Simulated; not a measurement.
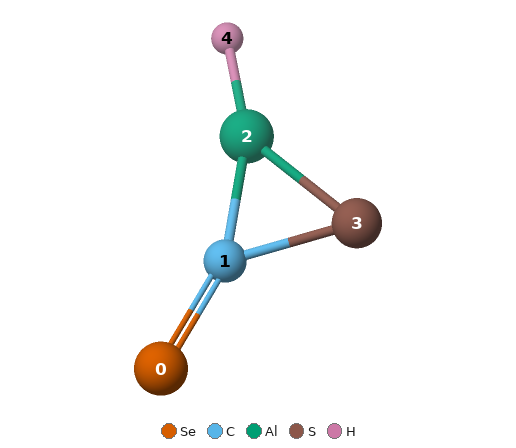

The structure as it stands in the input. Atoms are numbered from 0, in the order of the input.

The calculation was set up as follows.

```yaml
crystal:
  periodic: [false, false, false]
  atoms:
    - {symbol: Se, position_ang: [-2.569258, -0.216472, -0.093859]}
    - {symbol: C, position_ang: [-0.819867, -0.206197, -0.017773]}
    - {symbol: Al, position_ang: [0.951593, 0.468573, -0.035132]}
    - {symbol: S, position_ang: [0.320375, -1.574844, 0.226929]}
    - {symbol: H, position_ang: [2.167057, 1.455341, -0.121565]}
basis:
  gaussian: {orbitals: def2-SVP}
hamiltonian: {xc: {name: PBE}, dispersion: d3bj}
md: {timestep: 1 fs, n_steps: 20, ensemble: nvt_langevin, temperature: 1000, initial_velocities: maxwell_boltzmann, friction: 0.01, seed: 397}
```

Command:

```sh
dft run in.yaml --threads 2 --pin off --events-out ev --progress --plain --max-ram 4352MiB
```

Output (its end):

```
mean field -83800.11171744 eV, -3079.5973038601 hartree, gradient 1.5e-5 eV, S^2 0.000000; 0 other end points of the search recorded, 0 dependent functions left out
the calculation of the forces begins
reference -83800.11175003 eV, -3079.5973050579 hartree; 35, 35 occupied and 52, 52 virtual orbitals, 960 factors
960 factors; their error is unknown
mean field -83800.11171744 eV, -3079.5973038601 hartree, gradient 1.4e-5 eV, S^2 0.000000; 2 other end points of the search recorded, 0 dependent functions left out
the calculation of the forces begins
reference -83800.11175003 eV, -3079.5973050579 hartree; 35, 35 occupied and 52, 52 virtual orbitals, 960 factors
md step    20: t =    20.00 fs  T =   385.9 K  F+E_penalty+E_count = -83800.26554549 eV  E_kin = 0.249388 eV  (47 SCF iters, 3 dispersion substeps)
Total energy: -83800.26557808 eV, -3079.6029581344 hartree
Atom 0 at    -2.552927    -0.190901    -0.072604 Å, force     0.064659     0.000778    -0.049963 eV/Å
Atom 1 at    -0.787592    -0.206356    -0.050475 Å, force    -2.759209    -2.367974     0.059132 eV/Å
Atom 2 at     0.801837     0.548065     0.005540 Å, force     4.199715     0.477200     0.385613 eV/Å
Atom 3 at     0.452482    -1.671726     0.131968 Å, force    -1.039729     1.313681    -0.229093 eV/Å
Atom 4 at     2.375134     0.833640     0.274256 Å, force    -0.465437     0.576315    -0.165689 eV/Å
Dipole moment:     0.388157     0.523042    -0.045462 e Å
```

Self-consistency was reached.

The calculation behind this (5 atoms in its input) took 29 s of wall time on 2 threads of Arm Neoverse V1. The host was shared, and the program was a development build.
